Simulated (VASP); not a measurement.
# YbAl3: structure and properties in VASP, part 8 of 11

Wanted: the relaxed cell of YbAl3 and its properties. The start is a computed cell from the Materials Project.

VASP 6.6.1, plane waves and PAW; the level of theory is named at each step.

Still holding for the runs below: This run allows spin, but its moments start at zero, where symmetry between the spins tends to hold them. Its electron count is odd, so without a moment it is a metal by construction. The k-mesh is coarse for a metal. DFT+U on an f shell has many metastable occupations, and no search among them was made.

So far. Step 8 (Second relaxation): It ends with forces that vanish by symmetry and a pressure of -0.06 GPa. The volume moved by under 0.01 %: the run met its threshold at the first step. Step 9 (Density, ELF and potential (PBEsol + U)): In this run the pressure is -0.10 GPa, small enough to go on. The relaxed cell has a = 4.203 Å (conventional setting).

## Step 10: Bands along the symmetry lines (PBEsol + U)

Level of this step: PBEsol, DFT+U (Yb f 5 eV), zero-moment start; plane waves and PAW (Yb, Al) (VASP).

The mesh alone shows little of the dispersion and can miss band extrema, so KPOINTS_OPT adds a path through the symmetry points after the self-consistent cycle.

The input, INCAR:

```
SYSTEM = YbAl3
PREC = Accurate
ENCUT = 450
EDIFF = 1E-06
NELM = 150
ISMEAR = 1
SIGMA = 0.2
LREAL = .FALSE.
ALGO = Normal
GGA = PS
NBANDS = 32
ISPIN = 2
MAGMOM = 0 -0 -0 -0
LDAU = .TRUE.
LDAUTYPE = 2
LDAUL = 3 -1
LDAUU = 5 0
LDAUJ = 0 0
LDAUPRINT = 1
LASPH = .TRUE.
LMAXMIX = 6
AMIX = 0.2
BMIX = 1E-04
AMIX_MAG = 0.8
BMIX_MAG = 1E-04
LORBIT = 11
LWAVE = .FALSE.
LCHARG = .FALSE.
KPAR = 8
```

The input, POSCAR:

```
YbAl3
1.0
    4.2031785022      0.0000000000      0.0000000000
    0.0000000000      4.2031785022      0.0000000000
    0.0000000000      0.0000000000      4.2031785022
Yb Al
1 3
Direct
    0.0000000000      0.0000000000      0.0000000000
    0.0000000000      0.5000000000      0.5000000000
    0.5000000000      0.5000000000      0.0000000000
    0.5000000000      0.0000000000      0.5000000000
```

The input, KPOINTS:

```
Automatic mesh
0
Gamma
5 5 5
0 0 0
```

The input, KPOINTS_OPT:

```
Line mode
16
Line-mode
Reciprocal
  0.00000000   0.00000000   0.00000000 GAMMA
  0.00000000   0.50000000   0.00000000 X

  0.00000000   0.50000000   0.00000000 X
  0.50000000   0.50000000   0.00000000 M

  0.50000000   0.50000000   0.00000000 M
  0.00000000   0.00000000   0.00000000 GAMMA

  0.00000000   0.00000000   0.00000000 GAMMA
  0.50000000   0.50000000   0.50000000 R

  0.50000000   0.50000000   0.50000000 R
  0.00000000   0.50000000   0.00000000 X

  0.50000000   0.50000000   0.00000000 M
  0.50000000   0.50000000   0.50000000 R
```

The projector-augmented-wave data sets are Yb and Al (PBE family, release 64).

Launch:

```bash
$ mpirun -np 8 vasp_std
```

The program printed:

```text
[... set-up lines as in an earlier step ...]
 entering main loop
       N       E                     dE             d eps       ncg     rms          rms(c)
DAV:   1     0.166782821982E+03    0.16678E+03   -0.93796E+03  1936   0.531E+03
DAV:   2     0.852719552800E+01   -0.15826E+03   -0.14418E+03  1912   0.796E+02
DAV:   3    -0.130099055843E+02   -0.21537E+02   -0.20729E+02  1824   0.107E+02
DAV:   4    -0.157541535893E+02   -0.27442E+01   -0.27169E+01  2280   0.307E+01
DAV:   5    -0.169756447998E+02   -0.12215E+01   -0.12200E+01  2128   0.134E+01    0.348E+01
DAV:   6    -0.167584838962E+02    0.21716E+00   -0.12352E+00  2184   0.509E+01    0.272E+01
DAV:   7    -0.168147819950E+02   -0.56298E-01   -0.13154E+00  1720   0.583E+01    0.198E+01
DAV:   8    -0.166465374862E+02    0.16824E+00   -0.29067E-01  2232   0.251E+01    0.540E+00
DAV:   9    -0.166072528641E+02    0.39285E-01   -0.18165E-01  2208   0.180E+01    0.178E+00
DAV:  10    -0.166046514244E+02    0.26014E-02   -0.26851E-02  2400   0.452E+00    0.823E-01
DAV:  11    -0.166057881088E+02   -0.11367E-02   -0.90151E-03  2368   0.475E+00    0.813E-01
DAV:  12    -0.166040698472E+02    0.17183E-02   -0.94614E-03  2016   0.509E+00    0.512E-01
DAV:  13    -0.166039930824E+02    0.76765E-04   -0.16527E-03  2368   0.176E+00    0.126E-01
DAV:  14    -0.166040023912E+02   -0.93088E-05   -0.61441E-04  2424   0.635E-01    0.135E-01
DAV:  15    -0.166040158934E+02   -0.13502E-04   -0.13507E-04  1624   0.400E-02    0.116E-01
DAV:  16    -0.166040162886E+02   -0.39519E-06   -0.17907E-05  2096   0.429E-02    0.936E-02
DAV:  17    -0.166040142021E+02    0.20865E-05   -0.14026E-05  1864   0.233E-01    0.412E-02
DAV:  18    -0.166040114948E+02    0.27074E-05   -0.47194E-06  1344   0.121E-01    0.596E-02
DAV:  19    -0.166040111246E+02    0.37020E-06   -0.71983E-07  1328   0.760E-03
   1 F= -.16604011E+02 E0= -.16604741E+02  d E =0.218924E-02  mag=     0.0000
 Start KPOINTS_OPT (optional k-point list driver)
k-point batch [1-10\96]
       N       E                     dE             ncg
DAV:   1     0.786304398840E+03   -0.94706E+03     1936
DAV:   2    -0.757735347385E+03   -0.15440E+04     1960
DAV:   3    -0.962147128604E+03   -0.20441E+03     1896
DAV:   4    -0.993066657681E+03   -0.30920E+02     2240
DAV:   5    -0.997703644686E+03   -0.46370E+01     2104
DAV:   6    -0.998166459241E+03   -0.46281E+00     2112
DAV:   7    -0.998184393705E+03   -0.17934E-01     2016
DAV:   8    -0.998184972394E+03   -0.57869E-03     2040
DAV:   9    -0.998184999993E+03   -0.27598E-04     2008
DAV:  10    -0.998185000787E+03   -0.79469E-06     1168
[...]
k-point batch [91-96\96]
       N       E                     dE             ncg
DAV:   1     0.451014757683E+04   -0.63180E+04     1168
DAV:   2     0.361755820039E+04   -0.89259E+03     1160
DAV:   3     0.350558780632E+04   -0.11197E+03     1216
DAV:   4     0.349220465062E+04   -0.13383E+02     1504
DAV:   5     0.349092172148E+04   -0.12829E+01     1240
DAV:   6     0.349075612197E+04   -0.16560E+00     1288
DAV:   7     0.349074881711E+04   -0.73049E-02     1144
DAV:   8     0.349074836087E+04   -0.45624E-03     1288
DAV:   9     0.349074833697E+04   -0.23897E-04     1120
DAV:  10     0.349074833561E+04   -0.13581E-05     1000
DAV:  11     0.349074833546E+04   -0.15878E-06      608
```

It took 47 s on 8 MPI ranks of Intel Xeon 6975P-C (Granite Rapids), shared host; peak memory 2 GiB.

From OUTCAR (step 10):

```text
   k-points           NKPTS =     10   k-points in BZ     NKDIM =     10   number of bands    NBANDS=     32

   NELECT =      33.0000    total number of electrons

atom =   1  type =  1  l = 3

 onsite density matrix

spin component  1

  0.9770  0.0000  0.0034  0.0000 -0.0000 -0.0000 -0.0000
  0.0000  0.9684  0.0000 -0.0000 -0.0000 -0.0000 -0.0000
  0.0034  0.0000  0.9752  0.0000  0.0000  0.0000  0.0000
  0.0000 -0.0000  0.0000  0.9797  0.0000 -0.0000 -0.0000
 -0.0000 -0.0000  0.0000  0.0000  0.9752  0.0000 -0.0034
 -0.0000 -0.0000  0.0000 -0.0000  0.0000  0.9726 -0.0000
 -0.0000 -0.0000  0.0000 -0.0000 -0.0034 -0.0000  0.9770

spin component  2

  0.9770  0.0000  0.0034  0.0000 -0.0000 -0.0000 -0.0000
  0.0000  0.9684  0.0000 -0.0000 -0.0000  0.0000 -0.0000
  0.0034  0.0000  0.9752  0.0000  0.0000  0.0000  0.0000
  0.0000 -0.0000  0.0000  0.9797  0.0000 -0.0000 -0.0000
 -0.0000 -0.0000  0.0000  0.0000  0.9752  0.0000 -0.0034
 -0.0000  0.0000  0.0000 -0.0000  0.0000  0.9726 -0.0000
 -0.0000 -0.0000  0.0000 -0.0000 -0.0034 -0.0000  0.9770

 occupancies and eigenvectors

  o =  0.9684  v = -0.0000  1.0000  0.0000  0.0000 -0.0000  0.0000 -0.0000  0.0000  0.0000  0.0000  0.0000  0.0000  0.0000  0.0000      0.0000  0.0000  0.0000  0.0000  0.0000  0.0000  0.0000  0.0000  0.0000  0.0000  0.0000  0.0000  0.0000  0.0000
  o =  0.9684  v =  0.0000  0.0000  0.0000  0.0000  0.0000  0.0000  0.0000 -0.0000  1.0000  0.0000 -0.0000  0.0000 -0.0000  0.0000      0.0000  0.0000  0.0000  0.0000  0.0000  0.0000  0.0000  0.0000  0.0000  0.0000  0.0000  0.0000  0.0000  0.0000
  o =  0.9726  v =  0.6124  0.0000 -0.7906 -0.0000  0.0015  0.0004  0.0012  0.0000  0.0000  0.0000  0.0000  0.0000  0.0000  0.0000      0.0000  0.0000  0.0000  0.0000  0.0000  0.0000  0.0000  0.0000  0.0000  0.0000  0.0000  0.0000  0.0000  0.0000
  o =  0.9726  v = -0.0011  0.0000  0.0015  0.0000  0.7848 -0.1211  0.6079  0.0000  0.0000  0.0000  0.0000  0.0000  0.0000  0.0000      0.0000  0.0000  0.0000  0.0000  0.0000  0.0000  0.0000  0.0000  0.0000  0.0000  0.0000  0.0000  0.0000  0.0000
  o =  0.9726  v =  0.0004  0.0000 -0.0005 -0.0000 -0.0957 -0.9926 -0.0741  0.0000  0.0000  0.0000  0.0000  0.0000  0.0000  0.0000      0.0000  0.0000  0.0000  0.0000  0.0000  0.0000  0.0000  0.0000  0.0000  0.0000  0.0000  0.0000  0.0000  0.0000
  o =  0.9726  v =  0.0000  0.0000  0.0000  0.0000  0.0000  0.0000  0.0000 -0.0047  0.0000  0.0061  0.0000 -0.7905 -0.0139 -0.6123      0.0000  0.0000  0.0000  0.0000  0.0000  0.0000  0.0000  0.0000  0.0000  0.0000  0.0000  0.0000  0.0000  0.0000
  o =  0.9726  v =  0.0000  0.0000  0.0000  0.0000  0.0000  0.0000  0.0000  0.6124  0.0000 -0.7905  0.0000 -0.0061  0.0002 -0.0047      0.0000  0.0000  0.0000  0.0000  0.0000  0.0000  0.0000  0.0000  0.0000  0.0000  0.0000  0.0000  0.0000  0.0000
  o =  0.9726  v =  0.0000  0.0000  0.0000  0.0000  0.0000  0.0000  0.0000  0.0002 -0.0000 -0.0002 -0.0000  0.0110 -0.9999  0.0085      0.0000  0.0000  0.0000  0.0000  0.0000  0.0000  0.0000  0.0000  0.0000  0.0000  0.0000  0.0000  0.0000  0.0000
  o =  0.9797  v = -0.0006 -0.0000 -0.0005 -0.0227 -0.6122 -0.0000  0.7904  0.0000  0.0000  0.0000  0.0000  0.0000  0.0000  0.0000      0.0000  0.0000  0.0000  0.0000  0.0000  0.0000  0.0000  0.0000  0.0000  0.0000  0.0000  0.0000  0.0000  0.0000
  o =  0.9797  v = -0.0096  0.0000 -0.0074  0.9997 -0.0139 -0.0000  0.0179  0.0000  0.0000  0.0000  0.0000  0.0000  0.0000  0.0000      0.0000  0.0000  0.0000  0.0000  0.0000  0.0000  0.0000  0.0000  0.0000  0.0000  0.0000  0.0000  0.0000  0.0000
  o =  0.9797  v =  0.7905 -0.0000  0.6123  0.0121 -0.0007  0.0000  0.0009  0.0000  0.0000  0.0000  0.0000  0.0000  0.0000  0.0000      0.0000  0.0000  0.0000  0.0000  0.0000  0.0000  0.0000  0.0000  0.0000  0.0000  0.0000  0.0000  0.0000  0.0000
  o =  0.9797  v =  0.0000  0.0000  0.0000  0.0000  0.0000  0.0000  0.0000  0.0014 -0.0000  0.0011 -0.0121  0.6123 -0.0000 -0.7905      0.0000  0.0000  0.0000  0.0000  0.0000  0.0000  0.0000  0.0000  0.0000  0.0000  0.0000  0.0000  0.0000  0.0000
  o =  0.9797  v =  0.0000  0.0000  0.0000  0.0000  0.0000  0.0000  0.0000 -0.7906  0.0000 -0.6124  0.0030  0.0011 -0.0000 -0.0014      0.0000  0.0000  0.0000  0.0000  0.0000  0.0000  0.0000  0.0000  0.0000  0.0000  0.0000  0.0000  0.0000  0.0000
  o =  0.9797  v =  0.0000  0.0000  0.0000  0.0000  0.0000  0.0000  0.0000 -0.0024 -0.0000 -0.0018 -0.9999 -0.0074  0.0000  0.0095      0.0000  0.0000  0.0000  0.0000  0.0000  0.0000  0.0000  0.0000  0.0000  0.0000  0.0000  0.0000  0.0000  0.0000

 E-fermi :   5.6162

 spin component 1
 k-point     1 :       0.0000    0.0000    0.0000
  band No.  band energies     occupation
    ...
     13       4.5818      1.00000
     14       4.6685      1.00000
     15       5.0494      1.00023
     16       5.0494      1.00023
     17       5.0494      1.00023
     18       7.3621     -0.00000
     19       8.6547     -0.00000
     20       8.6547     -0.00000
     21       8.6547     -0.00000
     22      10.7822      0.00000
    ...

 k-point     2 :       0.2000    0.0000    0.0000
  band No.  band energies     occupation
    ...
     12       4.5867      1.00000
     13       4.5900      1.00000
     14       4.6616      1.00000
     15       4.9617      1.00002
     16       4.9617      1.00002
     17       5.6482      0.36636
     18       7.9644     -0.00000
     19       7.9644     -0.00000
     20       8.8045     -0.00000
     21       8.8335     -0.00000
    ...

  Total       -0.0363347     -0.0363347     -0.0363347      0.0000000      0.0000000     -0.0000000
  in kB       -0.7839675     -0.7839675     -0.7839675      0.0000000      0.0000000     -0.0000000
  external PRESSURE =      -0.7839675 kB  Pullay stress =       0.0000000 kB

 POSITION                                       TOTAL-FORCE (eV/Angst)
 -----------------------------------------------------------------------------------
      0.00000      0.00000      0.00000         0.000000      0.000000      0.000000
      0.00000      2.10159      2.10159         0.000000      0.000000      0.000000
      2.10159      2.10159      0.00000         0.000000      0.000000      0.000000
      2.10159      0.00000      2.10159         0.000000      0.000000      0.000000
 -----------------------------------------------------------------------------------
    total drift:                               -0.000000      0.000000     -0.000000

  FREE ENERGIE OF THE ION-ELECTRON SYSTEM (eV)
  ---------------------------------------------------
  free  energy   TOTEN  =       -16.6040111246 eV

  energy  without entropy=      -16.6062003604  energy(sigma->0) =      -16.60474087

 magnetization (x)
# of ion       s       p       d       f       tot
--------------------------------------------------
    1       -0.000   0.000   0.000  -0.000   0.000
    2       -0.000   0.000   0.000   0.000  -0.000
    3       -0.000   0.000   0.000   0.000  -0.000
    4       -0.000   0.000   0.000   0.000  -0.000
--------------------------------------------------
tot         -0.000   0.000   0.000  -0.000   0.000

[... 8 parts as in an earlier step ...]

[... 10 further parts left out ...]
```

Spin-orbit coupling is off here; with elements this heavy it splits and shifts levels by tenths of an eV or more.

This step gave:

```
bands    : 32
pressure : -0.07840 GPa
```

Both spin channels agree. The electronic bands at the labelled points (eV, zero at the Fermi level; # counts the bands kept):

```csv
point,#9,#10,#11,#12,#13,#14,#15,#16
Γ,-1.03,-0.95,-0.57,-0.57,-0.57,1.75,3.04,3.04
X,-0.97,-0.96,-0.96,-0.81,0.94,1.84,1.84,2.10
M,-0.97,-0.96,-0.96,0.21,0.21,1.57,2.08,3.73
Γ,-1.03,-0.95,-0.57,-0.57,-0.57,1.75,3.04,3.04
R,-0.97,-0.97,-0.95,-0.95,-0.95,-0.87,1.49,5.76
X,-0.97,-0.96,-0.96,-0.81,0.94,1.84,1.84,2.10
jump to M,-0.97,-0.96,-0.96,0.21,0.21,1.57,2.08,3.73
R,-0.97,-0.97,-0.95,-0.95,-0.95,-0.87,1.49,5.76
```

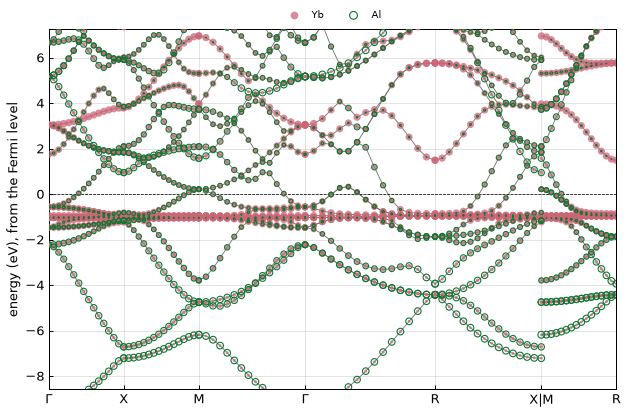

Electronic bands along the path; dots are coloured as in the legend, and their area grows with the weight.

There is no gap at this level.

[end of part 8 of 11]

[Lines on the potential files, build, host, timing and source positions are cut from VASP's logs without a mark.]

[Logs are printed without paths, hosts, clocks, repeated set-up lines and the standing remarks that a program may print on its own settings, such as how far it seeks lower states.]

[Hosts, paths, dates, database ids (printed as entryN), source tags and the programs' standing remarks are cut or masked in the printed files.]

[A measured line is paired with the nearest computed mode of its activity, which favours agreement.]

[In band tables of VASP the shares of atoms and orbitals are scaled to a sum of 1 inside the atoms' spheres.]
